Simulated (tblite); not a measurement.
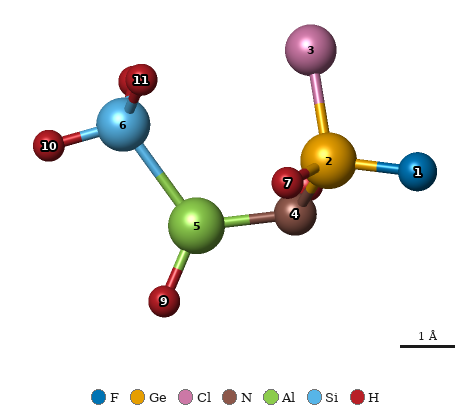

**Figure 1.** The starting structure (ball-and-stick view, seen at a tilt; atoms are numbered from 1 in the order of the input). Sticks mark near contacts.

## Geometry relaxation, with input and output: AlGeSiNH6ClF

- system: AlGeSiNH6ClF
- method: GFN2-xTB, R-SCC (tblite 0.8.0)

The geometry: force field.

**What the program printed**
```
Step     Time          Energy          fmax
BFGS:    0 20:04:07     -546.569581        1.582518
BFGS:    1 20:04:07     -546.663172        0.985066
BFGS:    2 20:04:07     -546.743259        0.629815
BFGS:    3 20:04:07     -546.771771        0.515381
BFGS:    4 20:04:07     -546.814383        0.610155
BFGS:    5 20:04:07     -546.862444        0.720804
BFGS:    6 20:04:07     -546.915425        0.943935
BFGS:    7 20:04:07     -546.959473        0.613096
BFGS:    8 20:04:07     -546.985071        0.442429
BFGS:    9 20:04:07     -547.006045        0.368493
BFGS:   10 20:04:07     -547.019809        0.287995
BFGS:   11 20:04:07     -547.030845        0.279847
BFGS:   12 20:04:07     -547.045412        0.386067
BFGS:   13 20:04:07     -547.058806        0.473679
BFGS:   14 20:04:07     -547.076799        0.451293
BFGS:   15 20:04:07     -547.094346        0.387804
BFGS:   16 20:04:08     -547.106007        0.325712
BFGS:   17 20:04:08     -547.112647        0.241837
BFGS:   18 20:04:08     -547.118788        0.166496
BFGS:   19 20:04:08     -547.122441        0.205976
BFGS:   20 20:04:08     -547.126575        0.169421
BFGS:   21 20:04:08     -547.129226        0.160277
BFGS:   22 20:04:08     -547.130625        0.174535
BFGS:   23 20:04:08     -547.131387        0.063706
BFGS:   24 20:04:08     -547.131896        0.059700
BFGS:   25 20:04:08     -547.132421        0.063980
BFGS:   26 20:04:08     -547.133012        0.079896
BFGS:   27 20:04:08     -547.133731        0.076244
BFGS:   28 20:04:08     -547.134396        0.060872
BFGS:   29 20:04:08     -547.135034        0.054304
BFGS:   30 20:04:08     -547.135726        0.078546
BFGS:   31 20:04:08     -547.136528        0.080061
BFGS:   32 20:04:08     -547.137358        0.088939
BFGS:   33 20:04:08     -547.138157        0.075541
BFGS:   34 20:04:08     -547.139026        0.091007
BFGS:   35 20:04:08     -547.140238        0.140240
BFGS:   36 20:04:08     -547.142145        0.185084
BFGS:   37 20:04:08     -547.144745        0.172396
BFGS:   38 20:04:08     -547.147004        0.108494
BFGS:   39 20:04:08     -547.148408        0.088423
BFGS:   40 20:04:08     -547.149846        0.122982
BFGS:   41 20:04:08     -547.151973        0.161399
BFGS:   42 20:04:08     -547.155309        0.219773
BFGS:   43 20:04:08     -547.158590        0.255583
BFGS:   44 20:04:08     -547.160978        0.137641
BFGS:   45 20:04:08     -547.163013        0.103016
BFGS:   46 20:04:08     -547.165141        0.150279
BFGS:   47 20:04:08     -547.167332        0.157188
BFGS:   48 20:04:08     -547.172952        0.263048
BFGS:   49 20:04:08     -547.179181        0.224285
BFGS:   50 20:04:08     -547.177804        0.432964
BFGS:   51 20:04:08     -547.183695        0.093719
BFGS:   52 20:04:09     -547.184736        0.098313
BFGS:   53 20:04:09     -547.187281        0.162563
BFGS:   54 20:04:09     -547.189602        0.173556
BFGS:   55 20:04:09     -547.197931        0.145471
BFGS:   56 20:04:09     -547.201194        0.133101
BFGS:   57 20:04:09     -547.204504        0.130590
BFGS:   58 20:04:09     -547.206424        0.130425
BFGS:   59 20:04:09     -547.203538        0.471120
BFGS:   60 20:04:09     -547.209550        0.115358
BFGS:   61 20:04:09     -547.210681        0.090416
BFGS:   62 20:04:09     -547.213576        0.140586
BFGS:   63 20:04:09     -547.214462        0.149387
BFGS:   64 20:04:09     -547.217037        0.113692
BFGS:   65 20:04:09     -547.217835        0.164689
BFGS:   66 20:04:09     -547.218624        0.087751
BFGS:   67 20:04:09     -547.219402        0.071987
BFGS:   68 20:04:09     -547.220043        0.064560
BFGS:   69 20:04:09     -547.220338        0.042735
converged: True after 69 steps
Energy: -12619.200872 kcal/mol
Dipole: 3.0847 D
Charges: [-0.2885  0.3497 -0.1159 -0.3975  0.2902  0.3736  0.0353  0.2187 -0.1827
 -0.1029 -0.0907 -0.0892]
Final positions (angstrom):
F     -2.619312     2.059040     1.788838
Ge    -0.991992     1.424583     1.512972
Cl    -0.659913    -0.127110     2.856975
N     -1.046945     0.805717    -0.195713
Al    -0.211869    -0.347033    -1.321962
Si     1.779569    -1.637717    -0.860688
H     -0.152737     2.643881     1.805564
H     -1.834020     1.248179    -0.675704
H     -1.064337    -0.281196    -2.627503
H      2.639532    -1.839402    -2.050797
H      2.667932    -0.997048     0.139929
H      1.570992    -3.006994    -0.337811
largest displacement 1.7549 angstrom
```

**Trajectory as extended XYZ (Å, eV, eV/Å), 9 of the 70 frames kept, from step=0 to step=69**
```
12
Properties=species:S:1:pos:R:3:forces:R:3 step=0 energy=-546.56958
F    -2.1540    2.2153    2.0371   -0.4936   0.3765   0.2444
Ge   -0.9445    1.3249    1.2363    1.4270  -0.5400  -0.4200
Cl   -0.2554   -0.1857    2.5952   -0.2822   0.4495  -0.1691
N    -1.5682    0.5290   -0.2951    0.3540  -1.2158   0.2677
Al   -0.1786    0.0331   -1.4473   -0.9697   0.4281  -0.1793
Si    1.5104   -1.3979   -0.6577    0.0781  -0.0807   0.3811
H     0.2489    2.2827    0.8596   -0.6388  -0.1683   0.3130
H    -2.0611   -0.3526    0.0067    0.1052   1.0135  -0.4412
H    -0.1115    0.6266   -2.8776   -0.2489   0.2583   0.0083
H     2.4961   -1.6348   -1.7033    0.3216  -0.1812  -0.0877
H     2.1676   -0.8078    0.5267    0.1940  -0.1737   0.0105
H     0.9272   -2.6879   -0.2465    0.1533  -0.1663   0.0724
12
Properties=species:S:1:pos:R:3:forces:R:3 step=9 energy=-547.00604
F    -2.1207    2.1880    1.9478   -0.3551   0.0923   0.0345
Ge   -0.8311    1.2672    1.2365    0.2258  -0.2371  -0.1466
Cl   -0.3062   -0.1197    2.7032    0.0370   0.0856   0.0901
N    -1.3949    0.3478   -0.2372   -0.0215   0.0564  -0.0398
Al   -0.2397   -0.0201   -1.5833    0.1205   0.1291   0.0861
Si    1.5154   -1.4028   -0.6602    0.0876  -0.0779  -0.1162
H     0.1451    2.3688    0.9346    0.0500  -0.0880  -0.0112
H    -2.2517   -0.1700   -0.0559   -0.0779   0.1784  -0.0156
H    -0.2920    0.8184   -2.9218   -0.1367  -0.0873   0.2114
H     2.5710   -1.7081   -1.6341    0.1739  -0.0838  -0.0945
H     2.2546   -0.8993    0.5180   -0.0485   0.0918  -0.0109
H     1.0271   -2.7253   -0.2135   -0.0552  -0.0595   0.0128
12
Properties=species:S:1:pos:R:3:forces:R:3 step=17 energy=-547.11265
F    -2.2036    2.1248    1.8507   -0.1667   0.0676   0.0474
Ge   -0.8244    1.2346    1.2505    0.1152  -0.0607  -0.0830
Cl   -0.2842   -0.0492    2.8006    0.0047   0.0245   0.0238
N    -1.3821    0.3357   -0.2296   -0.0865  -0.0202   0.1041
Al   -0.1726   -0.0137   -1.5326   -0.1936  -0.1121   0.0187
Si    1.5924   -1.4587   -0.7304    0.0143   0.0338   0.0194
H     0.1673    2.3234    0.9480    0.0296  -0.0141   0.0436
H    -2.3461    0.0214   -0.1107    0.1811   0.0874  -0.1344
H    -0.4385    0.8364   -2.8105    0.0290   0.0027   0.0345
H     2.6992   -1.7969   -1.6548   -0.0403  -0.0504   0.0943
H     2.2357   -0.8699    0.4748    0.0403  -0.0157  -0.0647
H     1.0338   -2.7430   -0.2219    0.0731   0.0571  -0.1037
12
Properties=species:S:1:pos:R:3:forces:R:3 step=26 energy=-547.13301
F    -2.2464    2.1101    1.8235   -0.0183   0.0196   0.0153
Ge   -0.8264    1.2348    1.2652    0.0248  -0.0469   0.0097
Cl   -0.2784   -0.0186    2.8399   -0.0222   0.0286  -0.0196
N    -1.3691    0.3227   -0.2092   -0.0565   0.0171   0.0539
Al   -0.1992   -0.0532   -1.5298    0.0250  -0.0333   0.0213
Si    1.6059   -1.4568   -0.7499    0.0115  -0.0266  -0.0331
H     0.1814    2.3134    0.9754   -0.0173   0.0122   0.0361
H    -2.3607    0.1028   -0.1611    0.0284   0.0297  -0.0109
H    -0.4711    0.8348   -2.7715    0.0042  -0.0053  -0.0718
H     2.7263   -1.8381   -1.6339   -0.0107   0.0108  -0.0078
H     2.2553   -0.8615    0.4427    0.0258   0.0173   0.0084
H     1.0594   -2.7455   -0.2572    0.0052  -0.0234  -0.0015
12
Properties=species:S:1:pos:R:3:forces:R:3 step=34 energy=-547.13903
F    -2.2668    2.1169    1.8297   -0.0390   0.0038   0.0096
Ge   -0.8412    1.2398    1.2884    0.0523  -0.0235  -0.0120
Cl   -0.2954   -0.0019    2.8700   -0.0298  -0.0132  -0.0141
N    -1.3675    0.3276   -0.1973    0.0514   0.0744   0.0102
Al   -0.2049   -0.0716   -1.5248    0.0550  -0.0524   0.0177
Si    1.6172   -1.4760   -0.7604   -0.0149   0.0121  -0.0332
H     0.1666    2.3292    1.0391   -0.0175   0.0104  -0.0016
H    -2.3719    0.1740   -0.1856   -0.0062   0.0020  -0.0093
H    -0.4665    0.7779   -2.8060   -0.0178  -0.0344   0.0258
H     2.7365   -1.8433   -1.6565   -0.0587   0.0207   0.0072
H     2.2854   -0.8502    0.4113   -0.0269  -0.0538  -0.0147
H     1.0855   -2.7774   -0.2739    0.0518   0.0539   0.0144
12
Properties=species:S:1:pos:R:3:forces:R:3 step=43 energy=-547.15859
F    -2.3608    2.1011    1.8539    0.0050  -0.0014   0.0166
Ge   -0.8687    1.2884    1.3796   -0.0184   0.0740  -0.2139
Cl   -0.4143   -0.0161    2.9319    0.0121  -0.0461   0.0114
N    -1.3042    0.4621   -0.1924   -0.1583  -0.0239   0.0506
Al   -0.2053   -0.1609   -1.4919   -0.0334   0.1558  -0.1036
Si    1.6538   -1.5305   -0.8044   -0.0022  -0.0068   0.1166
H     0.1137    2.4261    1.2234   -0.0466  -0.0509   0.0524
H    -2.3247    0.4199   -0.2781    0.2541   0.0274   0.0045
H    -0.5141    0.5240   -2.8701   -0.0423  -0.0786   0.1301
H     2.7055   -1.8262   -1.8000   -0.0048   0.0026   0.0323
H     2.3539   -0.8964    0.3451    0.0231  -0.0098  -0.0690
H     1.2421   -2.8465   -0.2628    0.0118  -0.0424  -0.0281
12
Properties=species:S:1:pos:R:3:forces:R:3 step=52 energy=-547.18474
F    -2.4894    2.0524    1.8542    0.0346   0.0798  -0.0316
Ge   -0.9178    1.3639    1.4425   -0.0089  -0.0373   0.0122
Cl   -0.5613   -0.0264    2.9450    0.0571  -0.0781   0.0178
N    -1.1986    0.6213   -0.1941   -0.0121   0.0045   0.0115
Al   -0.1942   -0.2262   -1.4417   -0.0111  -0.0435   0.0274
Si    1.6900   -1.6032   -0.8171    0.0206   0.0128   0.0207
H     0.0482    2.5217    1.4743   -0.0675   0.0352   0.0185
H    -2.1817    0.7614   -0.4302    0.0372  -0.0047  -0.0617
H    -0.7095    0.2116   -2.8444   -0.0191  -0.0151   0.0173
H     2.6525   -1.8227   -1.9171    0.0312   0.0015  -0.0374
H     2.4883   -0.9455    0.2468    0.0084   0.0208   0.0163
H     1.4505   -2.9636   -0.2841   -0.0704   0.0239  -0.0110
12
Properties=species:S:1:pos:R:3:forces:R:3 step=60 energy=-547.20955
F    -2.5663    2.0775    1.8142   -0.0165  -0.0234   0.0106
Ge   -0.9680    1.4001    1.4937   -0.0499  -0.0487   0.0241
Cl   -0.6276   -0.0979    2.9068   -0.0106   0.0298  -0.0680
N    -1.0916    0.7622   -0.2027    0.0238  -0.0823   0.0045
Al   -0.1896   -0.2994   -1.3622   -0.0365  -0.0384   0.0334
Si    1.7450   -1.6399   -0.8306    0.0078  -0.0269   0.0093
H    -0.0883    2.6003    1.7003    0.0508   0.0608  -0.0003
H    -1.9796    1.0525   -0.6168    0.0231   0.0713   0.0509
H    -0.9346   -0.0957   -2.7125    0.0024  -0.0168  -0.0421
H     2.6162   -1.8192   -2.0132    0.0433  -0.0153  -0.0204
H     2.6094   -0.9741    0.1768   -0.0098  -0.0214   0.0091
H     1.5518   -3.0213   -0.3196   -0.0280   0.1114  -0.0110
12
Properties=species:S:1:pos:R:3:forces:R:3 step=69 energy=-547.22034
F    -2.6193    2.0590    1.7888    0.0131  -0.0224   0.0161
Ge   -0.9920    1.4246    1.5130   -0.0193  -0.0367  -0.0105
Cl   -0.6599   -0.1271    2.8570    0.0018  -0.0040   0.0121
N    -1.0469    0.8057   -0.1957    0.0260   0.0145  -0.0066
Al   -0.2119   -0.3470   -1.3220   -0.0039   0.0071  -0.0084
Si    1.7796   -1.6377   -0.8607   -0.0160   0.0070  -0.0025
H    -0.1527    2.6439    1.8056    0.0031   0.0069  -0.0332
H    -1.8340    1.2482   -0.6757    0.0232   0.0081   0.0077
H    -1.0643   -0.2812   -2.6275    0.0140  -0.0131   0.0061
H     2.6395   -1.8394   -2.0508   -0.0109   0.0084   0.0125
H     2.6679   -0.9970    0.1399   -0.0094   0.0217   0.0024
H     1.5710   -3.0070   -0.3378   -0.0218   0.0026   0.0041
```

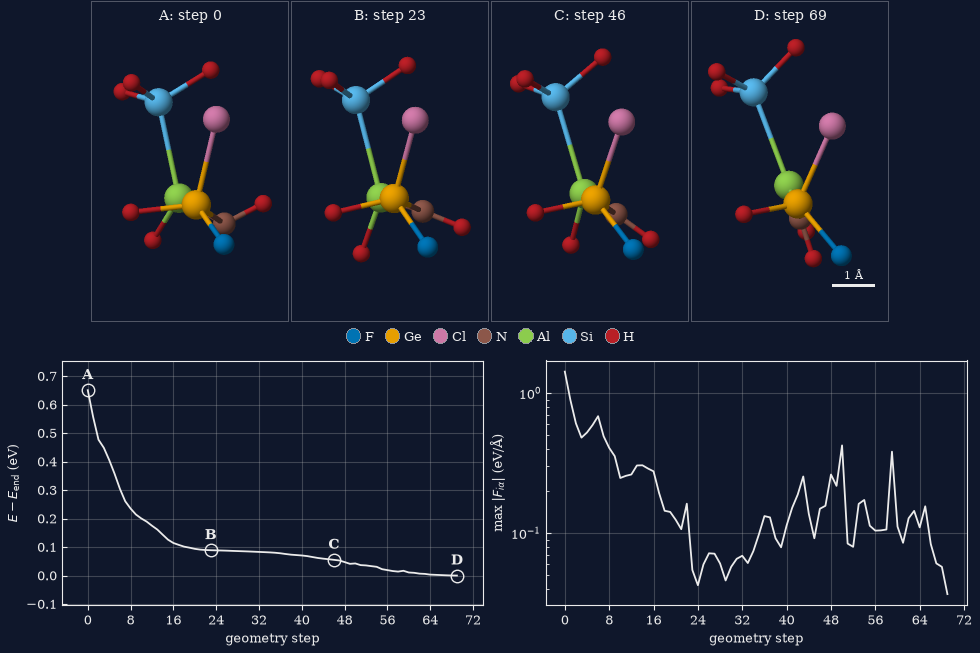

**Figure 2.** Frames of the relaxation (ball-and-stick view, seen at an oblique angle) above the curves, on which the letters mark them (steps are counted from 0).

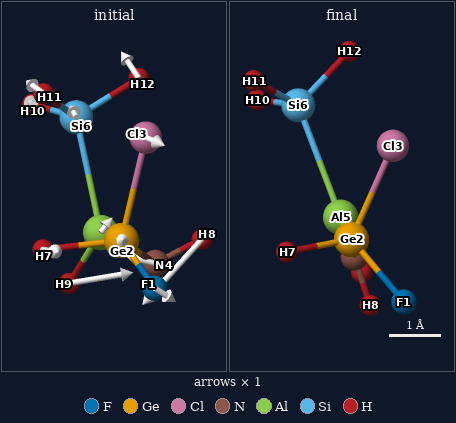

**Figure 3.** Before (left) and after (right) the relaxation, at one scale (ball-and-stick view, seen at an oblique angle). The white arrows give the displacements, at true length. After 69 geometry steps the energy has fallen by 0.651 eV. Largest force component: 1.4 eV/Å at the start, 0.037 eV/Å at the end. H8 moves most after the best rigid fit: 1.78 Å. By element the largest moves are H 1.78 Å, N 0.61 Å, F 0.56 Å, Cl 0.51 Å, Si 0.41 Å, Al 0.39 Å. Among the contacts that change: Al5–Si6 2.350 → 2.418 Å, Ge2–H7 1.576 → 1.509 Å, F1–Ge2 1.702 → 1.768 Å, Ge2–Cl3 2.146 → 2.080 Å. Among the angles that change: Ge2–N4–Al5 112.1° → 141.8°, N4–Al5–H9 119.9° → 103.9°, N4–Ge2–H7 108.8° → 118.3°. (Atoms are counted from 1 in the order of the input.)

This output came from the following input.

**Input file (job.py)**
```python
import json
import numpy as np
from ase.io import read
from tblite.ase import TBLite
from ase.units import kcal, mol as mol_
from ase.units import Debye
from ase.optimize import BFGS

atoms = read("molecule.xyz")
start = atoms.get_positions()

atoms.calc = TBLite(method="GFN2-xTB", charge=0, verbosity=0)
opt = BFGS(atoms, trajectory="opt.traj", logfile="-")
done = opt.run(fmax=0.05, steps=400)
print("converged:", done, "after", opt.nsteps, "steps")
print(f"Energy: {atoms.get_potential_energy() / (kcal / mol_):.6f} kcal/mol")
print(f"Dipole: {np.linalg.norm(atoms.get_dipole_moment()) / Debye:.4f} D")
print("Charges:", np.round(atoms.get_charges(), 4))
print("Final positions (angstrom):")
for a in atoms:
    print(f"{a.symbol:<2} {a.x:12.6f} {a.y:12.6f} {a.z:12.6f}")
print(f"largest displacement {np.linalg.norm(atoms.positions - start, axis=1).max():.4f} angstrom")
json.dump(dict(energy=atoms.get_potential_energy(), forces=atoms.get_forces().tolist(), dipole=atoms.get_dipole_moment().tolist(), charges=atoms.get_charges().tolist(),
               symbols=atoms.get_chemical_symbols(), start=start.tolist(), final=atoms.positions.tolist(), success=bool(done)), open("results.json", "w"))
```

**File molecule.xyz**
```
12

F     -2.154000     2.215300     2.037100
Ge    -0.944500     1.324900     1.236300
Cl    -0.255400    -0.185700     2.595200
N     -1.568200     0.529000    -0.295100
Al    -0.178600     0.033100    -1.447300
Si     1.510400    -1.397900    -0.657700
H      0.248900     2.282700     0.859600
H     -2.061100    -0.352600     0.006700
H     -0.111500     0.626600    -2.877600
H      2.496100    -1.634800    -1.703300
H      2.167600    -0.807800     0.526700
H      0.927200    -2.687900    -0.246500
```

Launched with:
```bash
python job.py
```

**Key numbers**

- outcome: converged
- total energy: −20.109976 hartree
- largest force: 0.043 eV/Å
- dipole moment: 3.08 D
- hardware: 1 thread of Intel Xeon @ 2.50GHz (Skylake/Cascade Lake), 189 GiB of memory available, shared host
- wall time: 3.6 s
- peak memory: 0.11 GiB

**Notes**

Settings noted for this run: fmax.
